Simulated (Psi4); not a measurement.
## Excited-state calculation of Si₂H₆O (part 1 of 2)

- system: Si₂H₆O, SMILES [SiH3]O[SiH3]
- method: TDHF/def2-TZVPD, RHF (Psi4 1.11)

The geometry comes from this level: PBE0-D4/def2-TZVP.

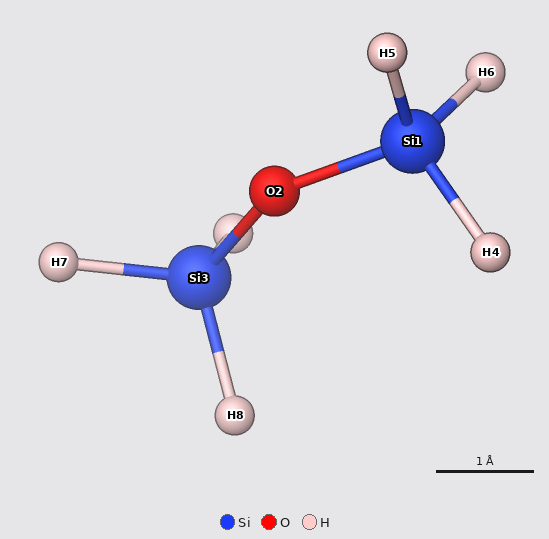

Fig. 1: The structure as given in the input (ball-and-stick view, seen at a tilt; atoms are numbered from 1 in the order of the input).

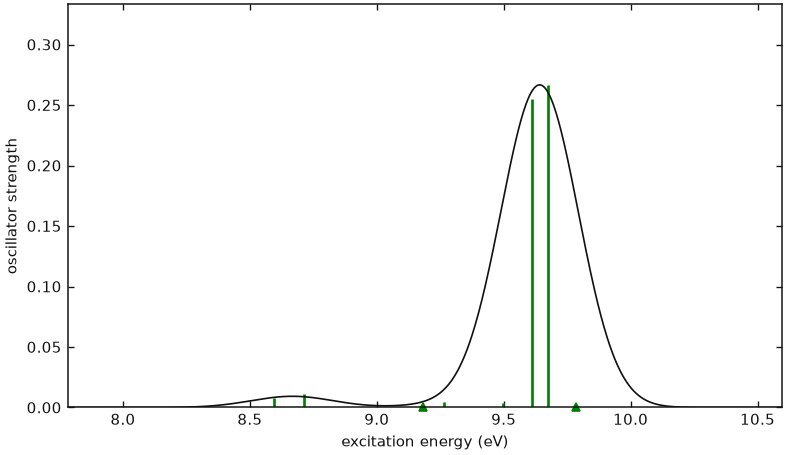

Fig. 2: Computed excitations as sticks (degenerate states added up, dark ones marked on the axis), with a Gaussian envelope of 0.35 eV full width at half maximum, scaled to the tallest. Of the 8 states the lowest lies at 8.59 eV (f = 0.008); the strongest line is at 9.67 eV, or 128 nm (f = 0.267).

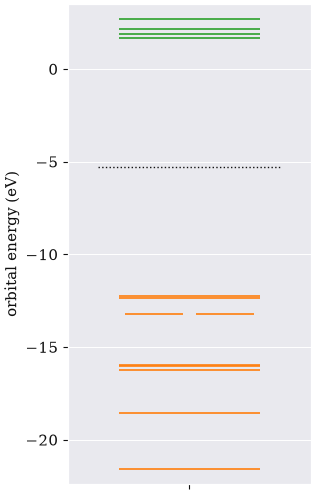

Fig. 3: Orbital energies near the frontier; the dotted line parts filled from empty levels, and levels within 0.02 eV of each other stand side by side. Highest filled −12.27 eV, lowest empty 1.65 eV, 13.92 eV apart.

The input and output of the run follow.

The input (input.inp):
```python
memory 1.6 GB

molecule molecule1 {
  0 1
  Si    -1.34225357     1.98923910    -1.73764097
  O      0.80417295     0.17194618    -0.46370100
  Si     1.46561489    -1.96306640     1.66626601
  H     -3.37745081     0.42817415    -2.88307956
  H     -0.11459299     3.53836099    -3.72317621
  H     -2.46830357     3.67128433     0.21038321
  H      4.20326113    -2.53814785     1.51179980
  H     -0.01759335    -4.30026077     1.18822199
  H      0.84714532    -0.99752973     4.23092672
  units au
  symmetry c1
}

set {
  basis def2-TZVPD
  puream true
  scf_type df
  save_jk true
}

from psi4.driver.procrouting.response.scf_response import tdscf_excitations
e, wfn = energy('scf', return_wfn=True)
states = tdscf_excitations(wfn, states=8, tda=False)
print_variables()
```

Launch command:
```bash
psi4 input.inp input.out -n 1
```

Output:
```
Psi4 1.11 release

   => Loading Basis Set <=

    Name: DEF2-TZVPD
    Role: ORBITAL
    Keyword: BASIS

         ---------------------------------------------------------
                                   SCF
                              RHF Reference
                        1 Threads,   1525 MiB Core
         ---------------------------------------------------------

  ==> Geometry <==

    Molecular point group: c1
    Full point group: C1

    Geometry (in Bohr), charge = 0, multiplicity = 1:

       Center              X                  Y                   Z               Mass
    ------------   -----------------  -----------------  -----------------  -----------------
         SI          -1.539433061689     1.947149263585    -1.623859762252    27.976926534650
         O            0.606993458311     0.129856343585    -0.349919792252    15.994914619570
         SI           1.268435398311    -2.005156236415     1.780047217748    27.976926534650
         H           -3.574630301689     0.386084313585    -2.769298352252     1.007825032230
         H           -0.311772481689     3.496271153585    -3.609395002252     1.007825032230
         H           -2.665483061689     3.629194493585     0.324164417748     1.007825032230
         H            4.006081638311    -2.580237686415     1.625581007748     1.007825032230
         H           -0.214772841689    -4.342350606415     1.302003197748     1.007825032230
         H            0.649965828311    -1.039619566415     4.344707927748     1.007825032230

  Running in c1 symmetry.

  Rotational constants: A =      1.17031  B =      0.09971  C =      0.09820 [cm^-1]
  Rotational constants: A =  35084.94303  B =   2989.26809  C =   2943.99545 [MHz]
  Nuclear repulsion =  159.419028903609188

  Charge       = 0
  Multiplicity = 1
  Electrons    = 42
  Nalpha       = 21
  Nbeta        = 21

  ==> Algorithm <==

  SCF Algorithm Type is DF.
  DIIS enabled.
  MOM disabled.
  Fractional occupation disabled.
  Guess Type is SAD.
  Energy threshold   = 1.00e-06
  Density threshold  = 1.00e-06
  Integral threshold = 1.00e-12

  ==> Primary Basis <==

  Basis Set: DEF2-TZVPD
    Blend: DEF2-TZVPD
    Number of shells: 74
    Number of basis functions: 180
    Number of Cartesian functions: 198
    Spherical Harmonics?: true
    Max angular momentum: 3

   => Loading Basis Set <=

    Name: (DEF2-TZVPD AUX)
    Role: JKFIT
    Keyword: DF_BASIS_SCF

  ==> Integral Setup <==

  DFHelper Memory: AOs need 0.112 GiB; user supplied 1.118 GiB.
  SCF_SUBTYPE=INCORE selected. In-core MEM_DF algorithm will be used.
  Using in-core AOs.

  ==> MemDFJK: Density-Fitted J/K Matrices <==

    J tasked:                   Yes
    K tasked:                   Yes
    wK tasked:                   No
    Memory [MiB]:              1144
    Algorithm:                 Core
    Schwarz Cutoff:           1E-12
    Mask sparsity (%):       2.0494
    Fitting Condition:        1E-10

   => Auxiliary Basis Set <=

  Basis Set: (DEF2-TZVPD AUX)
    Blend: DEF2-UNIVERSAL-JKFIT
    Number of shells: 137
    Number of basis functions: 441
    Number of Cartesian functions: 523
    Spherical Harmonics?: true
    Max angular momentum: 4

  Minimum eigenvalue in the overlap matrix is 1.3000069236E-04.
  Reciprocal condition number of the overlap matrix is 1.4260384763E-05.
    Using symmetric orthogonalization.

  ==> Pre-Iterations <==

  SCF Guess: Superposition of Atomic Densities via on-the-fly atomic UHF (no occupation information).

   -------------------------
    Irrep   Nso     Nmo
   -------------------------
     A        180     180
   -------------------------
    Total     180     180
   -------------------------

  ==> Iterations <==

                           Total Energy        Delta E     RMS |[F,P]|

   @DF-RHF iter SAD:  -655.50923512535235   -6.55509e+02   0.00000e+00
   @DF-RHF iter   1:  -656.25498881054216   -7.45754e-01   2.75110e-03 ADIIS/DIIS
   @DF-RHF iter   2:  -656.32698481525699   -7.19960e-02   1.82818e-03 ADIIS/DIIS
   @DF-RHF iter   3:  -656.36457576049713   -3.75909e-02   2.53070e-04 ADIIS/DIIS
   @DF-RHF iter   4:  -656.36627477357524   -1.69901e-03   5.09156e-05 DIIS
   @DF-RHF iter   5:  -656.36637168030757   -9.69067e-05   8.97427e-06 DIIS
   @DF-RHF iter   6:  -656.36637567430978   -3.99400e-06   1.56854e-06 DIIS
   @DF-RHF iter   7:  -656.36637577090426   -9.65945e-08   3.11816e-07 DIIS
  Energy and wave function converged.

  ==> Post-Iterations <==

    Orbital Energies [Eh]
    ---------------------

    Doubly Occupied:

       1A    -68.796702     2A    -68.796701     3A    -20.558578
       4A     -6.142376     5A     -6.142370     6A     -4.249663
       7A     -4.249660     8A     -4.248967     9A     -4.248955
      10A     -4.248952    11A     -4.248947    12A     -1.340899
      13A     -0.793382    14A     -0.681546    15A     -0.596150
      16A     -0.588118    17A     -0.587358    18A     -0.485937
      19A     -0.485396    20A     -0.454243    21A     -0.451080

    Virtual:

      22A      0.060817    23A      0.068305    24A      0.079795
      25A      0.099903    26A      0.100774    27A      0.129749
      28A      0.131534    29A      0.134317    30A      0.137654
      31A      0.143029    32A      0.160057    33A      0.160379
      34A      0.167494    35A      0.177729    36A      0.206595
      37A      0.231370    38A      0.243736    39A      0.249040
      40A      0.249590    41A      0.258275    42A      0.266053
      43A      0.268261    44A      0.282574    45A      0.284241
      46A      0.285080    47A      0.295324    48A      0.312367
      49A      0.327096    50A      0.342881    51A      0.346278
      52A      0.352833    53A      0.355743    54A      0.364814
      55A      0.381055    56A      0.392631    57A      0.401797
      58A      0.404555    59A      0.417742    60A      0.425754
      61A      0.437367    62A      0.472657    63A      0.478654
      64A      0.491438    65A      0.504719    66A      0.514288
      67A      0.518135    68A      0.553380    69A      0.556825
      70A      0.570956    71A      0.592198    72A      0.592797
      73A      0.599352    74A      0.619785    75A      0.624188
      76A      0.638774    77A      0.649719    78A      0.651237
      79A      0.690395    80A      0.692944    81A      0.707821
      82A      0.759952    83A      0.793322    84A      0.801837
      85A      0.816566    86A      0.858267    87A      0.863404
      88A      0.902630    89A      0.919425    90A      0.947054
      91A      0.990610    92A      1.054898    93A      1.061186
      94A      1.068557    95A      1.201693    96A      1.207392
      97A      1.219196    98A      1.283956    99A      1.307228
     100A      1.311121   101A      1.311572   102A      1.325788
     103A      1.377676   104A      1.384453   105A      1.388998
     106A      1.410096   107A      1.419486   108A      1.437253
     109A      1.445630   110A      1.453947   111A      1.457779
     112A      1.463997   113A      1.493832   114A      1.550151
     115A      1.618411   116A      1.653155   117A      1.675453
     118A      1.689496   119A      1.718566   120A      1.751644
     121A      1.815051   122A      1.847586   123A      1.854550
     124A      1.901178   125A      1.960428   126A      2.038632
     127A      2.109227   128A      2.130500   129A      2.174782
     130A      2.188670   131A      2.200564   132A      2.211781
     133A      2.229067   134A      2.320281   135A      2.327225
     136A      2.328618   137A      2.359195   138A      2.364901
     139A      2.390307   140A      2.413166   141A      2.557173
     142A      2.623695   143A      2.713231   144A      2.792226
     145A      2.816927   146A      2.874709   147A      2.875381
     148A      2.958302   149A      3.032850   150A      3.184923
     151A      3.235032   152A      3.290440   153A      3.329366
     154A      3.334011   155A      3.353267   156A      3.362382
     157A      3.418007   158A      4.052945   159A      4.114125
     160A      5.593630   161A      5.600583   162A      5.670026
     163A      5.692985   164A      5.795715   165A      5.844756
     166A      5.888758   167A      6.901270   168A      6.925113
     169A      6.926543   170A      6.952495   171A      6.988659
     172A      6.996594   173A      7.198736   174A      7.248690
     175A      7.270939   176A      7.407528   177A      7.673209
     178A     12.039934   179A     12.079871   180A     45.595836

    Final Occupation by Irrep:
              A
    DOCC [    21 ]
    NA   [    21 ]
    NB   [    21 ]

  @DF-RHF Final Energy:  -656.36637577090426

   => Energetics <=

    Nuclear Repulsion Energy =            159.4190289036091883
    One-Electron Energy =               -1226.7788592547778990
    Two-Electron Energy =                 410.9934545802644834
    Total Energy =                       -656.3663757709042557

Computation Completed

Properties will be evaluated at   0.000000,   0.000000,   0.000000 [a0]

Properties computed using the SCF density matrix

 Multipole Moments:

 ------------------------------------------------------------------------------------
     Multipole            Electronic (a.u.)      Nuclear  (a.u.)        Total (a.u.)
 ------------------------------------------------------------------------------------

 L = 1.  Multiply by 2.5417464519 to convert [e a0] to [Debye]
 Dipole X            :          0.9358512           -1.0486308           -0.1127797
 Dipole Y            :          0.1999613           -0.2239048           -0.0239434
 Dipole Z            :         -0.5398333            0.6050292            0.0651959
 Magnitude           :                                                    0.1324502
```

Timing: the Psi4 run behind this (9 atoms in its input) took 18 s of wall time on one thread of Intel Xeon Platinum 8124M (Skylake/Cascade Lake). The host was shared with other jobs, which can slow a run.
